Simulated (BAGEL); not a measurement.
# HF/STO-3G (density fitting with qzvpp-jkfit) run of C3H3ClN+ (SMILES C[c+]1nc1Cl)

What is the vertical ionisation energy of C3H3ClN+ at HF/STO-3G (density fitting with qzvpp-jkfit)? 

The calculation is run with BAGEL 1.2.2.

6 further runs of the same task are left out: 4 that didn't finish, 2 set aside as unsound or not needed.

**1. The molecule**

C3H3ClN+ has 8 atoms, charge +1, and is taken as a singlet. As SMILES, `C[c+]1nc1Cl`. The shape is that of a GFN2-xTB optimisation.

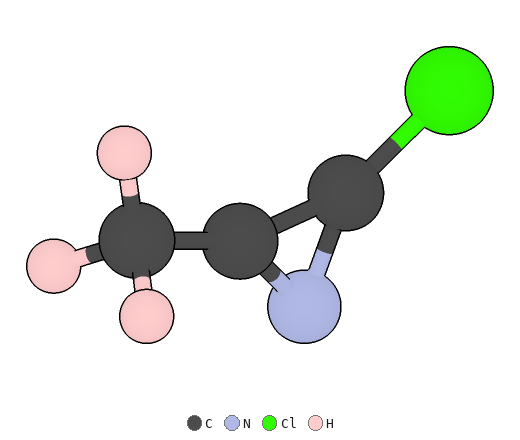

Viewed from a chosen angle; carbon dark grey, nitrogen light blue, chlorine green, hydrogen pink.

**2. The energy at HF/STO-3G (density fitting with qzvpp-jkfit)**

Input file input.json:

```json
{ "bagel": [

{
  "title": "molecule",
  "basis": "sto-3g",
  "df_basis": "qzvpp-jkfit",
  "angstrom": true,
  "geometry": [
    { "atom": "C", "xyz": [   -0.644300,   -0.730100,    0.642000 ] },
    { "atom": "C", "xyz": [    0.310650,    0.052230,   -0.051310 ] },
    { "atom": "N", "xyz": [    1.618920,    0.293500,   -0.243570 ] },
    { "atom": "C", "xyz": [    0.742990,    1.045730,   -0.933890 ] },
    { "atom": "Cl", "xyz": [    0.560350,    2.227350,   -2.000480 ] },
    { "atom": "H", "xyz": [   -0.507840,   -0.579460,    1.722780 ] },
    { "atom": "H", "xyz": [   -0.408370,   -1.794750,    0.508920 ] },
    { "atom": "H", "xyz": [   -1.672400,   -0.514500,    0.355550 ] }
  ]
},
{ "title": "hf", "charge": 1 },
{ "title": "print", "file": "orbitals.molden", "orbitals": true }

]}
```

On the command line:

```sh
BAGEL_NUM_THREADS=1 BAGEL input.json > input.out
```

Output:

```text
* using 1 threads per process

  ===============================================================
  ===============================================================

  *** Geometry ***

  { "atom" : "C", "xyz" : [     -1.217551,     -1.379689,      1.213204 ] },
  { "atom" : "C", "xyz" : [      0.587043,      0.098700,     -0.096962 ] },
  { "atom" : "N", "xyz" : [      3.059315,      0.554635,     -0.460281 ] },
  { "atom" : "C", "xyz" : [      1.404048,      1.976143,     -1.764796 ] },
  { "atom" : "Cl", "xyz" : [      1.058908,      4.209081,     -3.780359 ] },
  { "atom" : "H", "xyz" : [     -0.959679,     -1.095021,      3.255582 ] },
  { "atom" : "H", "xyz" : [     -0.771707,     -3.391586,      0.961719 ] },
  { "atom" : "H", "xyz" : [     -3.160378,     -0.972264,      0.671892 ] },

  Number of auxiliary basis functions:      484

  Since a DF basis is specified, we compute 2- and 3-index integrals:
    o Being stored without compression. Storage requirement is 0.004 GB

  Number of basis functions:       32
  Number of electrons      :       45

    * METHOD: MOLECULE                             0.15

  *** RHF ***

  === Nuclear Repulsion ===
   189.4285095231

      * DIIS with orbital gradients will be used.

  === RHF iteration (sto-3g) ===
      0       -621.76307423          0.02226218           0.02
      1       -621.88750699          0.01194338           0.02
      2       -621.92188202          0.00152848           0.02
      3       -621.92307210          0.00044850           0.02
      4       -621.92321825          0.00016050           0.02
      5       -621.92324240          0.00004826           0.02
      6       -621.92324389          0.00002031           0.02
      7       -621.92324409          0.00000652           0.02
      8       -621.92324412          0.00000144           0.02
      9       -621.92324412          0.00000041           0.02
     10       -621.92324412          0.00000014           0.02
     11       -621.92324412          0.00000006           0.02
     12       -621.92324412          0.00000003           0.02
     13       -621.92324412          0.00000001           0.02
     14       -621.92324412          0.00000000           0.02
    * SCF iteration converged.

    * Permanent dipole moment:
           (    0.666279,     0.918873,    -0.831673) a.u.

    * METHOD: HF                                   0.40

    * METHOD: PRINT                                0.00

  ===============================================================
```

It took 0.72 s on 1 thread of Arm Neoverse V2, shared host; peak memory 0.082 GiB.

**3. Doublet [C3H3ClN]2+, same level**

Input file calc.json:

```json
{ "bagel": [

{
  "title": "molecule",
  "basis": "sto-3g",
  "df_basis": "qzvpp-jkfit",
  "angstrom": "true",
  "geometry": [
    { "atom": "C", "xyz": [   -0.644300,   -0.730100,    0.642000 ] },
    { "atom": "C", "xyz": [    0.310650,    0.052230,   -0.051310 ] },
    { "atom": "N", "xyz": [    1.618920,    0.293500,   -0.243570 ] },
    { "atom": "C", "xyz": [    0.742990,    1.045730,   -0.933890 ] },
    { "atom": "Cl", "xyz": [    0.560350,    2.227350,   -2.000480 ] },
    { "atom": "H", "xyz": [   -0.507840,   -0.579460,    1.722780 ] },
    { "atom": "H", "xyz": [   -0.408370,   -1.794750,    0.508920 ] },
    { "atom": "H", "xyz": [   -1.672400,   -0.514500,    0.355550 ] }
  ]
},
{
  "title": "uhf",
  "charge": 2,
  "nopen": 1
},
{
  "title": "print",
  "file": "orbitals.molden",
  "orbitals": "true"
}

]}
```

On the command line:

```sh
BAGEL_NUM_THREADS=1 BAGEL calc.json > calc.out
```

Output:

```text
* using 1 threads per process

  ===============================================================
  ===============================================================

  *** Geometry ***

  { "atom" : "C", "xyz" : [     -1.217551,     -1.379689,      1.213204 ] },
  { "atom" : "C", "xyz" : [      0.587043,      0.098700,     -0.096962 ] },
  { "atom" : "N", "xyz" : [      3.059315,      0.554635,     -0.460281 ] },
  { "atom" : "C", "xyz" : [      1.404048,      1.976143,     -1.764796 ] },
  { "atom" : "Cl", "xyz" : [      1.058908,      4.209081,     -3.780359 ] },
  { "atom" : "H", "xyz" : [     -0.959679,     -1.095021,      3.255582 ] },
  { "atom" : "H", "xyz" : [     -0.771707,     -3.391586,      0.961719 ] },
  { "atom" : "H", "xyz" : [     -3.160378,     -0.972264,      0.671892 ] },

  Number of auxiliary basis functions:      484

  Since a DF basis is specified, we compute 2- and 3-index integrals:
    o Being stored without compression. Storage requirement is 0.004 GB

  Number of basis functions:       32
  Number of electrons      :       45

    * METHOD: MOLECULE                             0.15

  *** Open-shell HF ***

  === Nuclear Repulsion ===
   189.4285095231

      * DIIS with orbital gradients will be used.

  === UHF iteration (sto-3g) ===
      0       -621.01545067          0.05452343           0.04
      1       -621.19547924          0.03706805           0.04
      2       -621.25899141          0.02377886           0.04
      3       -621.29579828          0.00389009           0.04
      4       -621.29765978          0.00182226           0.04
      5       -621.29949283          0.00148083           0.04
      6       -621.30075589          0.00115058           0.04
      7       -621.30188718          0.00091468           0.04
      8       -621.30383740          0.00038061           0.04
      9       -621.30424903          0.00023126           0.04
     10       -621.30451631          0.00015645           0.04
     11       -621.30473676          0.00011904           0.04
     12       -621.30480783          0.00010702           0.04
     13       -621.30489104          0.00005442           0.04
     14       -621.30494633          0.00004314           0.04
     15       -621.30499108          0.00002893           0.04
     16       -621.30500400          0.00001256           0.04
     17       -621.30500515          0.00000628           0.04
     18       -621.30500514          0.00000439           0.04
     19       -621.30500524          0.00000228           0.04
     20       -621.30500525          0.00000187           0.04
     21       -621.30500526          0.00000124           0.04
     22       -621.30500527          0.00000064           0.04
     23       -621.30500527          0.00000019           0.04
     24       -621.30500527          0.00000009           0.04
     25       -621.30500527          0.00000006           0.04
     26       -621.30500527          0.00000005           0.04
     27       -621.30500527          0.00000004           0.04
     28       -621.30500527          0.00000003           0.04
     29       -621.30500527          0.00000002           0.04
     30       -621.30500527          0.00000001           0.04
    * SCF iteration converged.

    * S^2 (UHF) is 0.8647

    * Permanent dipole moment:
           (    0.073198,     1.502251,    -1.372306) a.u.

    * METHOD: UHF                                  1.40

    * METHOD: PRINT                                0.00

  ===============================================================
```

Wall time 1.7 s (1 thread of Arm Neoverse V2, shared host); peak memory 0.082 GiB.

**4. What came out**

At HF/STO-3G (density fitting with qzvpp-jkfit):

| quantity | value |
| --- | --- |
| singlet C3H3ClN+: total energy | -621.92324 Eh |
| singlet C3H3ClN+: HOMO energy | -17.71 eV |
| singlet C3H3ClN+: LUMO energy | -2.32 eV |
| singlet C3H3ClN+: HOMO–LUMO gap | 15.39 eV |
| doublet [C3H3ClN]2+: total energy | -621.30501 Eh |
| doublet [C3H3ClN]2+: ⟨S²⟩ | 0.865 |
| vertical ionisation energy (to the doublet dication) | 16.823 eV |

The vertical ionisation energy comes to 16.82 eV (1623 kJ/mol). The negative HOMO energy of the first species, 17.71 eV, lies 0.89 eV above that difference. In a minimal basis such a difference can be off by several eV, whatever the method. ⟨S²⟩ (doublet [C3H3ClN]2+) is 0.86 where a pure doublet has 0.75: the reference is spin-contaminated.
